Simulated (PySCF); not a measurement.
## Electronic structure of C₅H₃F₃S₂ in real space

```yaml
atoms:
  - { symbol: F, position_ang: [-2.9756, -0.4146, 0.3618] }
  - { symbol: C, position_ang: [-2.1281, 0.6182, 0.2598] }
  - { symbol: F, position_ang: [-2.3419, 1.3972, 1.3374] }
  - { symbol: F, position_ang: [-2.5343, 1.3433, -0.7999] }
  - { symbol: C, position_ang: [-0.7210, 0.1615, 0.1451] }
  - { symbol: C, position_ang: [-0.2654, -1.1244, 0.1363] }
  - { symbol: C, position_ang: [1.1327, -1.2052, 0.0134] }
  - { symbol: C, position_ang: [1.7218, 0.0249, -0.0699] }
  - { symbol: S, position_ang: [3.4358, 0.3314, -0.2310] }
  - { symbol: S, position_ang: [0.5637, 1.3127, 0.0016] }
  - { symbol: H, position_ang: [-0.9132, -1.9783, 0.2157] }
  - { symbol: H, position_ang: [1.6839, -2.1261, -0.0134] }
  - { symbol: H, position_ang: [3.3372, 1.6597, -0.2531] }
```

Geometry: GFN2-xTB.

All numbers below come from PySCF 2.14.0, PBE0/pcSseg-1, SCF density, gas phase, non-relativistic.

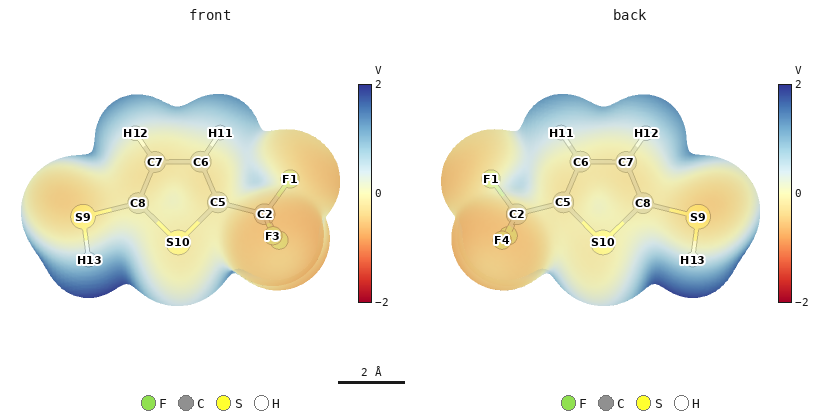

Figure 1. The molecular electrostatic potential painted on the density surface at 0.002 e/bohr³, seen from the front and from behind; the colour scale runs from red (negative) to blue (positive).

Question: Which sites attract a positive test charge, and which a negative one?

Answer: A positive charge is drawn to the negative regions and a negative charge to the positive ones. The most negative region (about −0.7 V) lies over F3 and F4, the most positive (about +1.9 V) over H13.

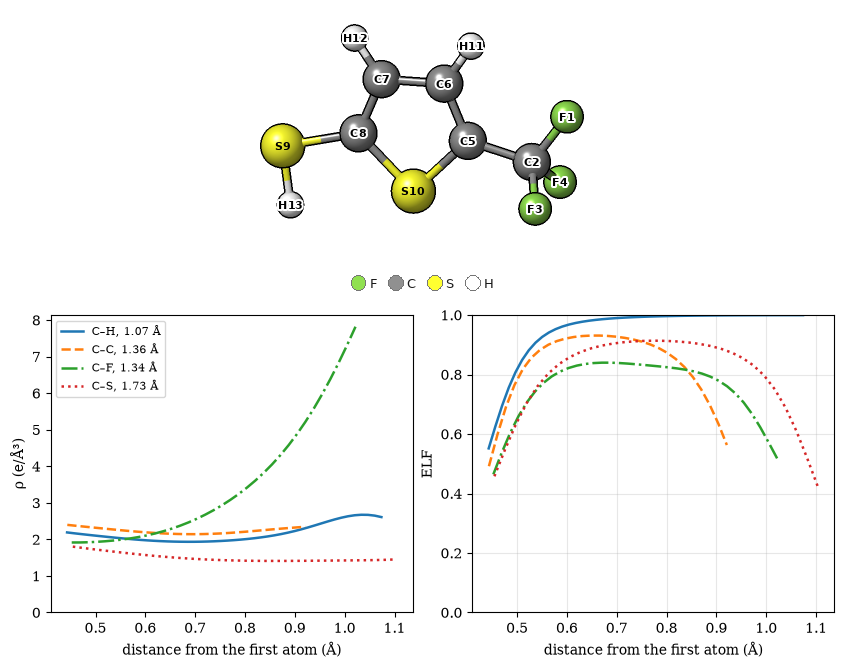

Figure 2. Electron density and ELF along straight lines between neighbouring atoms. The curves leave out the atomic cores. The structure is drawn too.

Question: What kind of bonding do the profiles show?

Answer: C–H (1.07 Å): ρ at the midpoint is about 2.1 e/Å³; the ELF climbs to about 1 towards the hydrogen, as it does in any bond to H: an ordinary covalent bond to hydrogen.
C–C (1.36 Å): the density is about 2.1 e/Å³ at the midpoint; the ELF peaks at about 0.95 between the atoms (a covalent bond).
C–F (1.34 Å): ρ is about 2.4 e/Å³ halfway; the ELF peaks at about 0.85 between the atoms; a shared but strongly polarised pair.
C–S (1.73 Å): ρ is about 1.4 e/Å³ halfway; the ELF peaks at about 0.90 between the atoms (localised, covalent bonding).

Time and hardware: the PBE0/pcSseg-1 NMR shielding run behind this (13 atoms in its input) took 63 s of wall time on one thread of Arm Neoverse N1, with a peak memory of 0.91 GiB. The host was shared with other jobs, which can slow a run.
